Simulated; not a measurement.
**SnCl$_{2}$ (charge +1): geometry relaxation**

System: SnCl$_{2}$, charge +1, multiplicity 2.
Method: B3LYP/def2-SV(P), UKS, core potentials def2-SV(P).

The geometry was optimised with B3LYP/def2-SV(P). Figures and captions count atoms from 1; the log counts them from 0 in places.

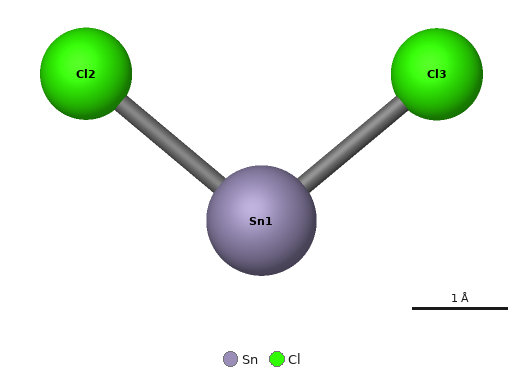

Fig. 1: The structure as given in the input (ball-and-stick view, seen on its broad side; atoms are numbered from 1 in the order of the input). Sticks mark near contacts. Bond lengths as drawn: Cl–Sn 2.41 Å.

### Input
```yaml
basis:
  gaussian: {orbitals: def2-SVP.json}
crystal:
  periodic: [false, false, false]
  atoms:
    - symbol: Sn
      position_ang: [0.045115, -0.090733, -1.049994]
    - symbol: Cl
      position_ang: [1.863834, -0.029619, 0.528267]
    - symbol: Cl
      position_ang: [-1.828514, 0.048058, 0.457854]
total_charge: 1
magnetization: {spin_polarized: true, initial_magnetization: 1}
hamiltonian: {xc: {name: B3LYP}}
relax: {}
```

Launch command:
```bash
dft run in.yaml --threads 1 --pin off --max-ram 2610MiB --events-out events.jsonl --progress --plain --runs-dir runs
```

### The program's output
```
The last accepted step is kept in runs//last_step.txt (removed where the run ends without a failure and the disk answers)
Functional definition: B3LYP
  name "B3LYP"
  parameter a0 = 0.2
  parameter ax = 0.72
  parameter ac = 0.81
  exchange = (1 - a0 - ax)*slater_x + ax*b88_x + a0*exact_x
  correlation = (1 - ac)*vwn_rpa_c + ac*lyp_c
711 factors; integrals over basis functions are off by at most 3.3e-4 eV
mean field evaluation 1: about -30858.3483 eV, gradient 2.9e1 eV
mean field evaluation 2: about -30817.9128 eV, gradient 8.0e1 eV
mean field evaluation 4: about -30864.4540 eV, gradient 3.3e0 eV
mean field evaluation 8: about -30864.5403 eV, gradient 8.0e-2 eV
mean field evaluation 16: about -30864.5411 eV, gradient 1.3e-4 eV
mean field evaluation 32: about -30864.5029 eV, gradient 2.1e0 eV
mean field -30864.54108053 eV, -1134.2509639720 hartree, gradient 3.3e-5 eV, S^2 0.758271; 7 other end points of the search recorded, 0 dependent functions left out
the calculation of the forces begins
reference -30864.54128003 eV, -1134.2509713035 hartree; 28, 27 occupied and 34, 35 virtual orbitals, 711 factors
relax step   1: F+E_penalty+E_count = -30864.54108053 eV  Δ(F+E_penalty+E_count) = +0.000e0 eV  max|allowed force component| = 1.062e0 eV/Å  Δτ_max = 0.0000 Å  (167 SCF iters, accepted)
these checks for a lower state are left out or cut short: starts, cluster_reference, orbital_swaps, neighbouring_geometries, increment
711 factors; integrals over basis functions are off by at most 2.9e-4 eV
mean field -30864.67060614 eV, -1134.2557239506 hartree, gradient 1.1e-5 eV, S^2 0.756805; 0 other end points of the search recorded, 0 dependent functions left out
the calculation of the forces begins
reference -30864.67081255 eV, -1134.2557315360 hartree; 28, 27 occupied and 34, 35 virtual orbitals, 711 factors
relax step   2: F+E_penalty+E_count = -30864.67060614 eV  Δ(F+E_penalty+E_count) = -1.295e-1 eV  max|allowed force component| = 4.185e-1 eV/Å  Δτ_max = 0.1941 Å  (38 SCF iters, accepted)
these checks for a lower state are left out or cut short: starts, cluster_reference, orbital_swaps, neighbouring_geometries, increment
711 factors; integrals over basis functions are off by at most 2.7e-4 eV
mean field evaluation 64: about -30864.6830 eV, gradient 6.6e-4 eV
mean field -30864.68301198 eV, -1134.2561798568 hartree, gradient 1.1e-5 eV, S^2 0.756079; 0 other end points of the search recorded, 0 dependent functions left out
the calculation of the forces begins
reference -30864.68321894 eV, -1134.2561874624 hartree; 28, 27 occupied and 34, 35 virtual orbitals, 711 factors
relax step   3: F+E_penalty+E_count = -30864.68301198 eV  Δ(F+E_penalty+E_count) = -1.241e-2 eV  max|allowed force component| = 2.349e-2 eV/Å  Δτ_max = 0.0568 Å  (32 SCF iters, accepted)
these checks for a lower state are left out or cut short: starts, cluster_reference, orbital_swaps, neighbouring_geometries, increment
711 factors; integrals over basis functions are off by at most 2.7e-4 eV
mean field -30864.68348531 eV, -1134.2561972513 hartree, gradient 2.4e-5 eV, S^2 0.756098; 0 other end points of the search recorded, 0 dependent functions left out
the calculation of the forces begins
reference -30864.68369196 eV, -1134.2562048454 hartree; 28, 27 occupied and 34, 35 virtual orbitals, 711 factors
relax step   4: F+E_penalty+E_count = -30864.68348531 eV  Δ(F+E_penalty+E_count) = -4.733e-4 eV  max|allowed force component| = 3.701e-3 eV/Å  Δτ_max = 0.0143 Å  (32 SCF iters, accepted)
711 factors; integrals over basis functions are off by at most 2.7e-4 eV
mean field evaluation 96: about -30864.5469 eV, gradient 1.7e0 eV
```

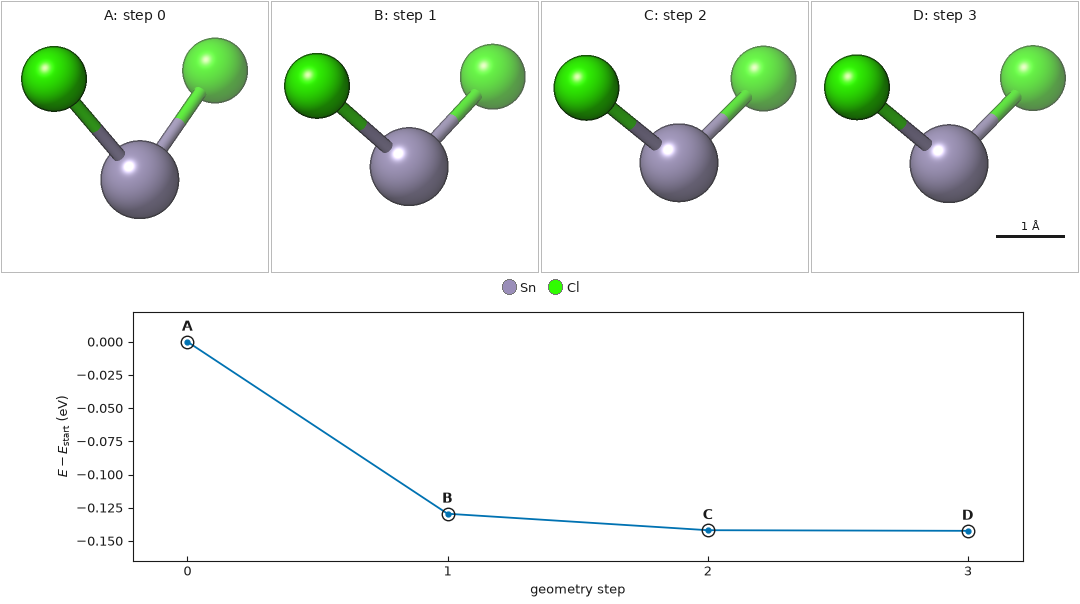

Fig. 2: Frames of the relaxation (ball-and-stick view, seen at a tilt) above the curves, on which the letters mark them (the first geometry is step 0 here and step 1 in the log).

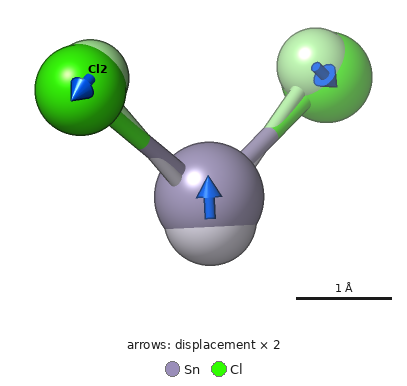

Fig. 3: Start (faint) and end (solid) with the displacements as blue arrows, magnified 2 times (ball-and-stick view, seen at a tilt). The two geometries are laid on each other by the best rigid fit. The energy falls by 0.142 eV in 3 geometry steps. Largest force component: 1.1 eV/Å at the start, 0.0037 eV/Å at the end. The largest move after the best rigid fit is that of Sn1, 0.24 Å. By element the largest moves are Sn 0.24 Å, Cl 0.21 Å. Among the contacts that change: Sn1–Cl2 2.409 → 2.345 Å. Among the angles that change: Cl2–Sn1–Cl3 100.1° → 118.8°. (Atoms are counted from 1 in the order of the input.)

```
mean field -30864.68348531 eV, -1134.2561972513 hartree, gradient 2.4e-5 eV, S^2 0.756098; 3 other end points of the search recorded, 0 dependent functions left out
the calculation of the forces begins
reference -30864.68369196 eV, -1134.2562048454 hartree; 28, 27 occupied and 34, 35 virtual orbitals, 711 factors
Total energy: -30864.68369196 eV, -1134.2562048454 hartree
Atom 0 at     0.040882    -0.075528    -0.815281 Å, force    -0.000009     0.000025     0.000385 eV/Å
Atom 1 at     2.037143    -0.040821     0.414202 Å, force    -0.003692     0.000065    -0.000262 eV/Å
Atom 2 at    -1.997590     0.044055     0.337206 Å, force     0.003701    -0.000090    -0.000122 eV/Å
Dipole moment:     0.007470    -0.027305    -0.421543 e Å
```

### Trajectory as extended XYZ (Å, eV, eV/Å), 4 frames, from step=1 to step=4
```
3
Properties=species:S:1:pos:R:3:forces:R:3 step=1 energy=-30864.54108
Sn    0.0451   -0.0907   -1.0500   -0.0198   0.0688   1.0616
Cl    1.8638   -0.0296    0.5283   -0.1773  -0.0304  -0.5340
Cl   -1.8285    0.0481    0.4579    0.1971  -0.0384  -0.5276
3
Properties=species:S:1:pos:R:3:forces:R:3 step=2 energy=-30864.67061
Sn    0.0416   -0.0783   -0.8580   -0.0075   0.0271   0.4185
Cl    2.0341   -0.0394    0.4355   -0.2730  -0.0077  -0.2145
Cl   -1.9953    0.0454    0.3586    0.2805  -0.0194  -0.2040
3
Properties=species:S:1:pos:R:3:forces:R:3 step=3 energy=-30864.68301
Sn    0.0406   -0.0746   -0.8014    0.0004  -0.0015  -0.0235
Cl    2.0497   -0.0415    0.4075   -0.0148   0.0011   0.0115
Cl   -2.0099    0.0439    0.3300    0.0145   0.0005   0.0120
3
Properties=species:S:1:pos:R:3:forces:R:3 step=4 energy=-30864.68349
Sn    0.0409   -0.0755   -0.8153    0.0000   0.0000   0.0004
Cl    2.0371   -0.0408    0.4142   -0.0037   0.0001  -0.0003
Cl   -1.9976    0.0441    0.3372    0.0037  -0.0001  -0.0001
```

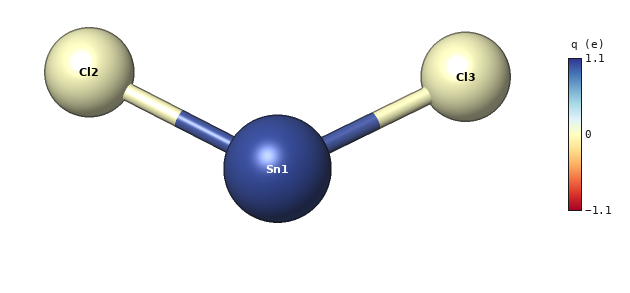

Fig. 4: Mulliken charges, as the colour of each atom (ball-and-stick view, seen at a tilt; atoms are numbered from 1 in the order of the input). By element: Sn +1.01 and Cl 0.00 e.

### Results in brief

| quantity | value |
| --- | --- |
| outcome | converged |
| total energy | −1134.256205 hartree |
| basis functions | 62 |
| largest force | 0.004 eV/Å |
| ⟨S²⟩ | 0.756 |
| SCF solution under orbital rotations | stable |
| hardware | 1 thread of Intel Xeon (Granite Rapids), 192 GiB of memory available, shared host |
| wall time | 14 s |
| peak memory | 0.2 GiB |
